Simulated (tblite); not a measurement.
**Run report: C4H4F3S, geometry relaxation (part 1 of 2)**

System: C4H4F3S, multiplicity 2.
Method: GFN2-xTB geometry optimisation, gas phase (tblite 0.8.0).

It belongs to a series of runs on one base structure; here: H removed from sp2 C.

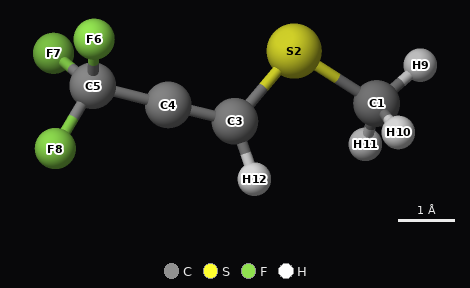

The structure as given in the input (ball-and-stick view, seen at a tilt; atoms are numbered from 1 in the order of the input). Bond lengths as drawn: C–C 1.29 to 1.45 Å, C–F 1.34 to 1.36 Å, C–H 1.09 to 1.10 Å and C–S 1.72 to 1.79 Å.

Input file:
```
{"job": {"kind": "relax", "xc": "GFN2-xTB", "basis": "xTB"}, "charge": 0, "multiplicity": 2}
C     -2.649800    -0.509200     0.313100
S     -1.106500    -0.264900     1.191200
C     -0.021100     0.012300    -0.113700
C      1.222500     0.243300     0.128900
C      2.627200     0.481300     0.417800
F      2.782400     1.579500     1.179500
F      3.192500    -0.564200     1.042100
F      3.310000     0.688200    -0.739600
H     -3.453100    -0.705800     1.034300
H     -2.919400     0.389800    -0.251600
H     -2.588700    -1.360700    -0.368700
H     -0.394900     0.009700    -1.138600
```

The first line tells a small driver script what to run in tblite; the rest is the geometry in Å.

Hardware: 1 CPU thread, shared host.

Command:
```bash
OMP_NUM_THREADS=1 python <driver script> task.json out
```

What the program printed:
```
step      E/eV     max force
  0    -759.67372    1.384
  1    -759.75156    0.631
  2    -759.77492    0.681
  3    -759.78768    0.664
  4    -759.80151    0.411
  5    -759.82539    0.341
  6    -759.83488    0.313
  7    -759.84620    0.224
  8    -759.85360    0.249
  9    -759.86020    0.202
 10    -759.86351    0.147
 11    -759.86563    0.123
 12    -759.86752    0.123
 13    -759.86966    0.141
 14    -759.87228    0.185
 15    -759.87559    0.199
 16    -759.87931    0.181
 17    -759.88294    0.197
 18    -759.88657    0.222
 19    -759.89121    0.229
 20    -759.89799    0.267
 21    -759.90543    0.289
 22    -759.91060    0.213
 23    -759.91412    0.128
 24    -759.91563    0.112
 25    -759.91675    0.154
 26    -759.91829    0.145
 27    -759.92372    0.179
 28    -759.92760    0.235
 29    -759.93311    0.229
 30    -759.93736    0.160
 31    -759.94079    0.124
 32    -759.94420    0.286
 33    -759.94743    0.159
 34    -759.95106    0.120
 35    -759.95349    0.082
 36    -759.95420    0.069
 37    -759.95519    0.066
 38    -759.95557    0.044
 39    -759.95578    0.029
 40    -759.95589    0.024
 41    -759.95596    0.019
 42    -759.95599    0.010
 43    -759.95600    0.006
```

Trajectory as extended XYZ (Å, eV, eV/Å), 40 of the 44 frames kept, from step=0 to step=43:
```
12
Properties=species:S:1:pos:R:3:forces:R:3 step=0 energy=-759.67372
C    -2.6498   -0.5092    0.3131   -0.9650  -0.0430  -0.5020
S    -1.1065   -0.2649    1.1912   -0.8470  -0.2530   1.0650
C    -0.0211    0.0123   -0.1137    1.0850   0.2850  -0.7190
C     1.2225    0.2433    0.1289    0.7480   0.0830  -0.2410
C     2.6272    0.4813    0.4178   -1.2870  -0.1220  -0.2790
F     2.7824    1.5795    1.1795    0.3800  -0.1110  -0.0320
F     3.1925   -0.5642    1.0421    0.2780   0.2070  -0.0180
F     3.3100    0.6882   -0.7396    0.3200   0.0280   0.2730
H    -3.4531   -0.7058    1.0343    0.3900   0.0640  -0.0790
H    -2.9194    0.3898   -0.2516    0.1270  -0.1380   0.1310
H    -2.5887   -1.3607   -0.3687    0.1000   0.0910   0.1320
H    -0.3949    0.0097   -1.1386   -0.3300  -0.0910   0.2690
12
Properties=species:S:1:pos:R:3:forces:R:3 step=1 energy=-759.75156
C    -2.6636   -0.5098    0.3059   -0.3940  -0.0440  -0.2450
S    -1.1186   -0.2686    1.2065   -0.4810  -0.1400   0.3830
C    -0.0056    0.0163   -0.1240    0.5830   0.1480  -0.0700
C     1.2332    0.2445    0.1254   -0.0490  -0.0420  -0.3890
C     2.6088    0.4796    0.4138   -0.1100   0.0180   0.0230
F     2.7879    1.5780    1.1790    0.2420  -0.1490  -0.0780
F     3.1965   -0.5613    1.0418    0.1210   0.2380  -0.0770
F     3.3146    0.6886   -0.7357    0.2240   0.0190   0.2330
H    -3.4475   -0.7048    1.0332    0.0980   0.0070   0.0550
H    -2.9176    0.3879   -0.2497    0.0270   0.0590  -0.0140
H    -2.5872   -1.3594   -0.3668    0.0660  -0.0310   0.0130
H    -0.3996    0.0084   -1.1347   -0.3270  -0.0820   0.1660
12
Properties=species:S:1:pos:R:3:forces:R:3 step=2 energy=-759.77492
C    -2.6747   -0.5109    0.2993   -0.0460  -0.0110  -0.0650
S    -1.1312   -0.2722    1.2175   -0.2800  -0.0780   0.0590
C     0.0098    0.0203   -0.1274   -0.5500  -0.0760  -0.0670
C     1.2341    0.2438    0.1164    0.6340   0.1000  -0.2290
C     2.6031    0.4796    0.4136    0.2510   0.0500   0.0500
F     2.7941    1.5744    1.1772    0.1370  -0.0720  -0.0320
F     3.1998   -0.5556    1.0401    0.0580   0.1350  -0.0390
F     3.3203    0.6890   -0.7300    0.1740   0.0220   0.1490
H    -3.4444   -0.7045    1.0342   -0.0790  -0.0260   0.1020
H    -2.9166    0.3888   -0.2497   -0.0370   0.1380  -0.0890
H    -2.5855   -1.3598   -0.3662    0.0290  -0.1050  -0.0700
H    -0.4075    0.0064   -1.1304   -0.2900  -0.0770   0.2310
12
Properties=species:S:1:pos:R:3:forces:R:3 step=3 energy=-759.78768
C    -2.6823   -0.5117    0.2941    0.0880   0.0120   0.0410
S    -1.1436   -0.2758    1.2254   -0.0360  -0.0120  -0.1750
C     0.0103    0.0215   -0.1307    0.0370   0.0040   0.3630
C     1.2452    0.2450    0.1071   -0.5100  -0.0890  -0.4160
C     2.6034    0.4805    0.4142    0.5180   0.0810   0.0450
F     2.8002    1.5711    1.1756    0.1000   0.0730   0.0700
F     3.2029   -0.5499    1.0385    0.0940  -0.0250   0.0560
F     3.3267    0.6897   -0.7240    0.2270   0.0480   0.0140
H    -3.4437   -0.7048    1.0364   -0.1520  -0.0350   0.0680
H    -2.9167    0.3916   -0.2511   -0.0670   0.1220  -0.1030
H    -2.5840   -1.3618   -0.3670   -0.0080  -0.1090  -0.0970
H    -0.4171    0.0039   -1.1240   -0.2920  -0.0690   0.1330
12
Properties=species:S:1:pos:R:3:forces:R:3 step=4 energy=-759.80151
C    -2.6867   -0.5120    0.2911    0.0820   0.0130   0.0500
S    -1.1529   -0.2785    1.2288    0.0840   0.0180  -0.1950
C     0.0110    0.0224   -0.1284   -0.0740  -0.0240   0.3420
C     1.2468    0.2449    0.0949   -0.2540  -0.0320  -0.3210
C     2.6100    0.4821    0.4148    0.2820   0.0400  -0.0470
F     2.8060    1.5702    1.1757    0.0620   0.1220   0.1060
F     3.2065   -0.5466    1.0383    0.0940  -0.0990   0.0990
F     3.3345    0.6909   -0.7198    0.2420   0.0580  -0.0390
H    -3.4453   -0.7054    1.0388   -0.1400  -0.0250  -0.0080
H    -2.9176    0.3951   -0.2535   -0.0720   0.0440  -0.0730
H    -2.5831   -1.3647   -0.3688   -0.0420  -0.0520  -0.0690
H    -0.4280    0.0011   -1.1174   -0.2640  -0.0630   0.1540
12
Properties=species:S:1:pos:R:3:forces:R:3 step=6 energy=-759.83488
C    -2.6998   -0.5128    0.2821    0.0340   0.0020   0.0290
S    -1.1752   -0.2856    1.2329    0.3010   0.0710  -0.0460
C     0.0060    0.0233   -0.1085    0.0220  -0.0180   0.0770
C     1.2556    0.2461    0.0429    0.1500   0.0670  -0.0360
C     2.6325    0.4872    0.4104   -0.1920  -0.0410  -0.1460
F     2.8262    1.5727    1.1813   -0.1130  -0.0040   0.0060
F     3.2224   -0.5417    1.0434   -0.0650  -0.0610   0.0390
F     3.3740    0.6982   -0.7083    0.1750   0.0470  -0.0220
H    -3.4557   -0.7080    1.0415   -0.0410   0.0150  -0.2210
H    -2.9244    0.4039   -0.2629   -0.0640  -0.1850   0.0310
H    -2.5841   -1.3729   -0.3764   -0.1300   0.1310   0.0300
H    -0.4763   -0.0111   -1.0839   -0.0750  -0.0250   0.2600
12
Properties=species:S:1:pos:R:3:forces:R:3 step=7 energy=-759.84620
C    -2.7021   -0.5130    0.2805    0.0730   0.0050   0.0370
S    -1.1723   -0.2856    1.2310    0.1700   0.0420   0.1040
C     0.0043    0.0228   -0.0967    0.1620   0.0120  -0.0660
C     1.2602    0.2482    0.0214    0.1740   0.0650   0.0280
C     2.6378    0.4883    0.4045   -0.1500  -0.0320  -0.0880
F     2.8297    1.5738    1.1838   -0.1740  -0.1100  -0.0890
F     3.2261   -0.5423    1.0468   -0.1650   0.0370  -0.0590
F     3.3947    0.7026   -0.7051    0.0770   0.0130   0.0670
H    -3.4619   -0.7087    1.0354   -0.0120   0.0180  -0.1830
H    -2.9294    0.4015   -0.2658   -0.0460  -0.1500   0.0270
H    -2.5891   -1.3719   -0.3787   -0.1060   0.1060   0.0200
H    -0.4970   -0.0166   -1.0626   -0.0040  -0.0060   0.2010
12
Properties=species:S:1:pos:R:3:forces:R:3 step=8 energy=-759.85360
C    -2.7011   -0.5129    0.2808    0.1070   0.0090   0.0470
S    -1.1661   -0.2844    1.2309    0.0310   0.0100   0.1840
C     0.0066    0.0227   -0.0902    0.1900   0.0220  -0.1140
C     1.2643    0.2505    0.0097    0.1370   0.0480   0.0190
C     2.6389    0.4883    0.3994   -0.0400  -0.0100  -0.0330
F     2.8279    1.5727    1.1837   -0.1890  -0.1190  -0.1090
F     3.2247   -0.5424    1.0478   -0.1940   0.0550  -0.0970
F     3.4080    0.7054   -0.7025    0.0210  -0.0090   0.0970
H    -3.4660   -0.7087    1.0281   -0.0040   0.0120  -0.1010
H    -2.9333    0.3970   -0.2669   -0.0230  -0.0690   0.0060
H    -2.5942   -1.3692   -0.3796   -0.0570   0.0460  -0.0060
H    -0.5085   -0.0197   -1.0467    0.0220   0.0050   0.1080
12
Properties=species:S:1:pos:R:3:forces:R:3 step=9 energy=-759.86020
C    -2.6975   -0.5126    0.2824    0.1120   0.0100   0.0470
S    -1.1592   -0.2829    1.2344   -0.0760  -0.0140   0.1870
C     0.0128    0.0230   -0.0866    0.1200   0.0130  -0.0810
C     1.2698    0.2534    0.0004    0.0430   0.0180  -0.0380
C     2.6387    0.4881    0.3941    0.0870   0.0170   0.0120
F     2.8218    1.5697    1.1816   -0.1710  -0.0500  -0.0680
F     3.2193   -0.5421    1.0469   -0.1690   0.0050  -0.0840
F     3.4197    0.7076   -0.6987    0.0010  -0.0190   0.0740
H    -3.4696   -0.7085    1.0195    0.0000   0.0020  -0.0010
H    -2.9371    0.3915   -0.2677    0.0140   0.0270  -0.0140
H    -2.5998   -1.3658   -0.3805    0.0120  -0.0210  -0.0270
H    -0.5175   -0.0221   -1.0311    0.0270   0.0120  -0.0070
12
Properties=species:S:1:pos:R:3:forces:R:3 step=10 energy=-759.86351
C    -2.6939   -0.5122    0.2840    0.0700   0.0060   0.0280
S    -1.1568   -0.2824    1.2396   -0.0800  -0.0150   0.1220
C     0.0182    0.0234   -0.0862    0.0320  -0.0020  -0.0160
C     1.2737    0.2552   -0.0051   -0.0310  -0.0020  -0.0850
C     2.6394    0.4881    0.3913    0.0980   0.0220   0.0130
F     2.8154    1.5675    1.1795   -0.1350   0.0260  -0.0100
F     3.2135   -0.5422    1.0451   -0.1150  -0.0570  -0.0400
F     3.4259    0.7084   -0.6956    0.0220  -0.0130   0.0310
H    -3.4713   -0.7083    1.0148    0.0130  -0.0010   0.0420
H    -2.9387    0.3889   -0.2682    0.0470   0.0590  -0.0080
H    -2.6026   -1.3642   -0.3813    0.0550  -0.0370  -0.0180
H    -0.5216   -0.0231   -1.0232    0.0230   0.0130  -0.0590
12
Properties=species:S:1:pos:R:3:forces:R:3 step=11 energy=-759.86563
C    -2.6907   -0.5119    0.2853    0.0130   0.0010   0.0040
S    -1.1567   -0.2823    1.2453   -0.0410  -0.0060   0.0450
C     0.0219    0.0235   -0.0863   -0.0350  -0.0130   0.0300
C     1.2763    0.2565   -0.0104   -0.0630  -0.0110  -0.1050
C     2.6412    0.4885    0.3895    0.0330   0.0130  -0.0040
F     2.8090    1.5668    1.1781   -0.0950   0.0650   0.0300
F     3.2078   -0.5434    1.0433   -0.0670  -0.0870   0.0000
F     3.4306    0.7088   -0.6931    0.0490  -0.0020   0.0040
H    -3.4721   -0.7082    1.0126    0.0300   0.0000   0.0490
H    -2.9388    0.3883   -0.2686    0.0730   0.0520   0.0110
H    -2.6032   -1.3638   -0.3821    0.0800  -0.0240   0.0050
H    -0.5240   -0.0236   -1.0191    0.0210   0.0110  -0.0670
12
Properties=species:S:1:pos:R:3:forces:R:3 step=12 energy=-759.86752
C    -2.6879   -0.5117    0.2864   -0.0330  -0.0030  -0.0140
S    -1.1577   -0.2824    1.2512    0.0110   0.0050  -0.0310
C     0.0240    0.0234   -0.0859   -0.0800  -0.0180   0.0500
C     1.2780    0.2575   -0.0172   -0.0620  -0.0120  -0.1050
C     2.6429    0.4891    0.3878   -0.0560  -0.0020  -0.0210
F     2.8016    1.5673    1.1775   -0.0550   0.0570   0.0410
F     3.2016   -0.5460    1.0418   -0.0330  -0.0750   0.0250
F     3.4358    0.7091   -0.6906    0.0630   0.0070   0.0040
H    -3.4721   -0.7080    1.0116    0.0430   0.0020   0.0400
H    -2.9373    0.3887   -0.2686    0.0910   0.0310   0.0300
H    -2.6021   -1.3638   -0.3826    0.0920   0.0000   0.0300
H    -0.5258   -0.0238   -1.0166    0.0200   0.0080  -0.0500
12
Properties=species:S:1:pos:R:3:forces:R:3 step=13 energy=-759.86966
C    -2.6851   -0.5115    0.2874   -0.0560  -0.0040  -0.0200
S    -1.1585   -0.2825    1.2573    0.0630   0.0150  -0.1000
C     0.0248    0.0228   -0.0849   -0.1010  -0.0160   0.0470
C     1.2787    0.2584   -0.0267   -0.0460  -0.0100  -0.0920
C     2.6437    0.4897    0.3856   -0.1360  -0.0200  -0.0300
F     2.7919    1.5687    1.1773   -0.0160   0.0080   0.0280
F     3.1935   -0.5503    1.0403   -0.0150  -0.0230   0.0340
F     3.4426    0.7095   -0.6876    0.0560   0.0140   0.0310
H    -3.4711   -0.7078    1.0114    0.0480   0.0040   0.0270
H    -2.9336    0.3900   -0.2681    0.0980   0.0080   0.0440
H    -2.5988   -1.3639   -0.3825    0.0940   0.0220   0.0510
H    -0.5270   -0.0238   -1.0151    0.0120   0.0020  -0.0200
12
Properties=species:S:1:pos:R:3:forces:R:3 step=14 energy=-759.87228
C    -2.6821   -0.5112    0.2887   -0.0460  -0.0010  -0.0110
S    -1.1582   -0.2821    1.2629    0.1050   0.0210  -0.1470
C     0.0238    0.0218   -0.0830   -0.0900  -0.0050   0.0170
C     1.2784    0.2593   -0.0396   -0.0270  -0.0060  -0.0690
C     2.6424    0.4900    0.3826   -0.1790  -0.0350  -0.0290
F     2.7789    1.5703    1.1773    0.0200  -0.0670   0.0010
F     3.1825   -0.5559    1.0389   -0.0120   0.0540   0.0320
F     3.4514    0.7101   -0.6830    0.0240   0.0160   0.0750
H    -3.4688   -0.7075    1.0119    0.0410   0.0030   0.0150
H    -2.9270    0.3918   -0.2664    0.0890  -0.0080   0.0480
H    -2.5928   -1.3637   -0.3814    0.0850   0.0350   0.0600
H    -0.5275   -0.0236   -1.0142   -0.0090  -0.0070   0.0090
12
Properties=species:S:1:pos:R:3:forces:R:3 step=15 energy=-759.87559
C    -2.6782   -0.5108    0.2906   -0.0020   0.0060   0.0110
S    -1.1554   -0.2812    1.2671    0.1260   0.0190  -0.1530
C     0.0209    0.0204   -0.0807   -0.0460   0.0140  -0.0420
C     1.2766    0.2601   -0.0567   -0.0100  -0.0040  -0.0440
C     2.6377    0.4898    0.3785   -0.1660  -0.0420  -0.0170
F     2.7621    1.5710    1.1773    0.0450  -0.1410  -0.0260
F     3.1676   -0.5621    1.0375   -0.0200   0.1290   0.0280
F     3.4620    0.7110   -0.6758   -0.0300   0.0130   0.1190
H    -3.4651   -0.7070    1.0131    0.0260   0.0020   0.0070
H    -2.9165    0.3942   -0.2634    0.0620  -0.0130   0.0370
H    -2.5831   -1.3629   -0.3788    0.0640   0.0340   0.0540
H    -0.5274   -0.0231   -1.0141   -0.0490  -0.0180   0.0260
12
Properties=species:S:1:pos:R:3:forces:R:3 step=17 energy=-759.88294
C    -2.6677   -0.5093    0.2965    0.1040   0.0200   0.0530
S    -1.1412   -0.2780    1.2677    0.0790  -0.0030  -0.0100
C     0.0128    0.0184   -0.0798    0.0590   0.0470  -0.1820
C     1.2700    0.2612   -0.0942    0.0150  -0.0020  -0.0230
C     2.6199    0.4870    0.3694    0.0130  -0.0170   0.0330
F     2.7275    1.5650    1.1765    0.0300  -0.1340   0.0030
F     3.1339   -0.5691    1.0368   -0.0360   0.1180   0.0510
F     3.4803    0.7132   -0.6547   -0.1140  -0.0010   0.0840
H    -3.4555   -0.7058    1.0165    0.0100   0.0040   0.0050
H    -2.8908    0.3990   -0.2548   -0.0150   0.0040  -0.0050
H    -2.5588   -1.3595   -0.3704    0.0070   0.0000   0.0100
H    -0.5293   -0.0229   -1.0150   -0.1530  -0.0370  -0.0200
12
Properties=species:S:1:pos:R:3:forces:R:3 step=18 energy=-759.88657
C    -2.6609   -0.5081    0.3003    0.1180   0.0210   0.0540
S    -1.1317   -0.2764    1.2669    0.0470  -0.0120   0.0660
C     0.0106    0.0188   -0.0837    0.0670   0.0450  -0.2070
C     1.2675    0.2617   -0.1130    0.0230  -0.0020  -0.0310
C     2.6108    0.4850    0.3656    0.0950   0.0040   0.0550
F     2.7130    1.5585    1.1765   -0.0030  -0.0420   0.0610
F     3.1180   -0.5689    1.0384   -0.0310   0.0250   0.0790
F     3.4868    0.7145   -0.6425   -0.1050  -0.0050   0.0040
H    -3.4508   -0.7052    1.0178    0.0230   0.0080   0.0080
H    -2.8793    0.4009   -0.2508   -0.0380   0.0100  -0.0150
H    -2.5475   -1.3575   -0.3659   -0.0120  -0.0140  -0.0050
H    -0.5353   -0.0241   -1.0148   -0.1820  -0.0380  -0.0700
12
Properties=species:S:1:pos:R:3:forces:R:3 step=19 energy=-759.89121
C    -2.6498   -0.5061    0.3062    0.0950   0.0170   0.0380
S    -1.1183   -0.2746    1.2679    0.0290  -0.0130   0.1070
C     0.0093    0.0201   -0.0925    0.0410   0.0300  -0.1960
C     1.2654    0.2625   -0.1393    0.0430   0.0000  -0.0370
C     2.6007    0.4826    0.3612    0.1360   0.0230   0.0710
F     2.6933    1.5496    1.1778   -0.0400   0.0750   0.1260
F     3.0962   -0.5688    1.0420   -0.0160  -0.0920   0.1040
F     3.4944    0.7162   -0.6265   -0.0700  -0.0110  -0.0870
H    -3.4443   -0.7040    1.0191    0.0500   0.0150   0.0120
H    -2.8652    0.4032   -0.2459   -0.0500   0.0050  -0.0120
H    -2.5331   -1.3550   -0.3603   -0.0260  -0.0180  -0.0090
H    -0.5474   -0.0265   -1.0151   -0.1930  -0.0330  -0.1190
12
Properties=species:S:1:pos:R:3:forces:R:3 step=20 energy=-759.89799
C    -2.6300   -0.5027    0.3165    0.0340   0.0060   0.0020
S    -1.0960   -0.2718    1.2716    0.0300  -0.0040   0.0930
C     0.0080    0.0226   -0.1103   -0.0130   0.0040  -0.1580
C     1.2625    0.2639   -0.1812    0.0940   0.0060  -0.0250
C     2.5863    0.4792    0.3556    0.1230   0.0390   0.0830
F     2.6596    1.5373    1.1822   -0.0740   0.1900   0.1720
F     3.0599   -0.5713    1.0493    0.0040  -0.2000   0.1020
F     3.5049    0.7185   -0.6029   -0.0220  -0.0220  -0.1510
H    -3.4322   -0.7019    1.0215    0.0930   0.0250   0.0230
H    -2.8429    0.4069   -0.2378   -0.0550  -0.0110   0.0040
H    -2.5103   -1.3511   -0.3511   -0.0410  -0.0110  -0.0010
H    -0.5686   -0.0305   -1.0189   -0.1740  -0.0210  -0.1450
12
Properties=species:S:1:pos:R:3:forces:R:3 step=21 energy=-759.90543
C    -2.6040   -0.4983    0.3300   -0.0420  -0.0080  -0.0420
S    -1.0662   -0.2678    1.2761    0.0350   0.0120   0.0130
C     0.0061    0.0259   -0.1378   -0.0990  -0.0320  -0.0950
C     1.2587    0.2651   -0.2280    0.1930   0.0230  -0.0010
C     2.5691    0.4753    0.3518    0.0430   0.0410   0.0940
F     2.6162    1.5250    1.1906   -0.0840   0.2320   0.1510
F     3.0147   -0.5776    1.0601    0.0220  -0.2270   0.0500
F     3.5121    0.7200   -0.5772    0.0300  -0.0350  -0.1380
H    -3.4141   -0.6985    1.0261    0.1280   0.0310   0.0490
H    -2.8154    0.4113   -0.2269   -0.0550  -0.0270   0.0230
H    -2.4821   -1.3463   -0.3389   -0.0540  -0.0040   0.0110
H    -0.5939   -0.0348   -1.0312   -0.1170  -0.0060  -0.1150
12
Properties=species:S:1:pos:R:3:forces:R:3 step=22 energy=-759.91060
C    -2.5887   -0.4957    0.3378   -0.0660  -0.0140  -0.0580
S    -1.0471   -0.2651    1.2763    0.0240   0.0220  -0.0690
C     0.0041    0.0279   -0.1596   -0.1130  -0.0470  -0.0360
C     1.2572    0.2651   -0.2480    0.1810   0.0280  -0.0070
C     2.5599    0.4734    0.3541   -0.0460   0.0240   0.0940
F     2.5922    1.5209    1.1985   -0.0570   0.1830   0.0940
F     2.9907   -0.5835    1.0680    0.0350  -0.1660   0.0020
F     3.5089    0.7191   -0.5664    0.0860  -0.0300  -0.0790
H    -3.4001   -0.6958    1.0312    0.1200   0.0260   0.0780
H    -2.8011    0.4135   -0.2197   -0.0530  -0.0290   0.0270
H    -2.4668   -1.3438   -0.3312   -0.0610  -0.0040   0.0110
H    -0.6080   -0.0366   -1.0462   -0.0500   0.0070  -0.0550
```

Timing: the GFN2-xTB geometry optimisation behind this (12 atoms in its input) took 0.25 s of wall time on one thread of Arm Neoverse V1, with a peak memory of 0.18 GiB. The machine was shared with other jobs.
